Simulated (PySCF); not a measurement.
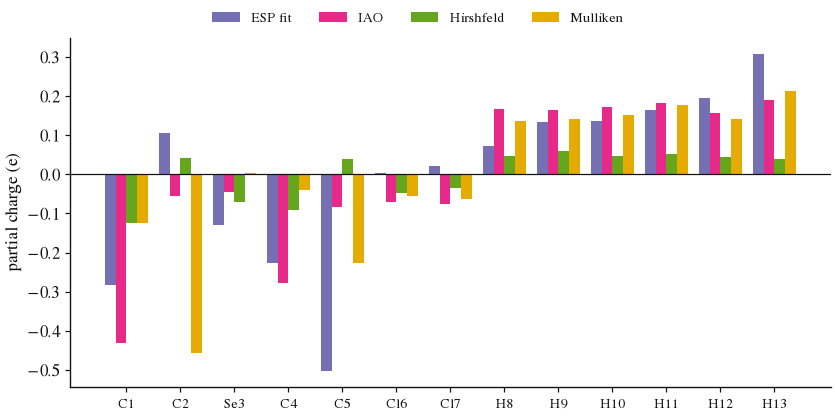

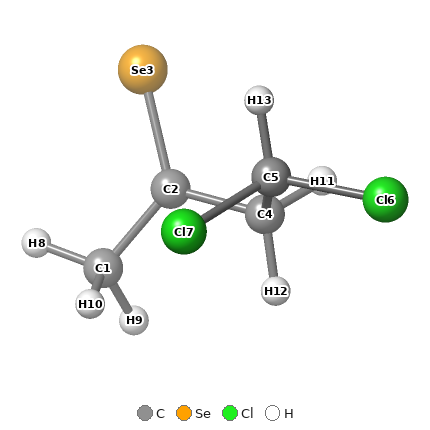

Atomic charges of C₄H₆Cl₂Se, SMILES CC(=[Se])CC(Cl)Cl by 4 schemes, PBE0/pcSseg-1 with PySCF 2.14.0, at a GFN2-xTB geometry (no frequency check).

Which scheme gives the smallest charges overall?

Hirshfeld: mean absolute charge Hirshfeld 0.06, Mulliken 0.15, IAO 0.16, ESP fit 0.18 e.

On which atom do the schemes disagree most?

On C2: ESP fit 0.10, IAO −0.06, Hirshfeld 0.04, Mulliken −0.46 e.

Note: the tight-binding geometry is rougher than a DFT one and adds to the error; one conformer of a flexible molecule.

Time and hardware: the PBE0/pcSseg-1 NMR shielding run behind this (13 atoms in its input) took 42 s on one thread of Arm Neoverse V2, with a peak memory of 0.83 GiB. The host was shared with other jobs, which can slow a run.
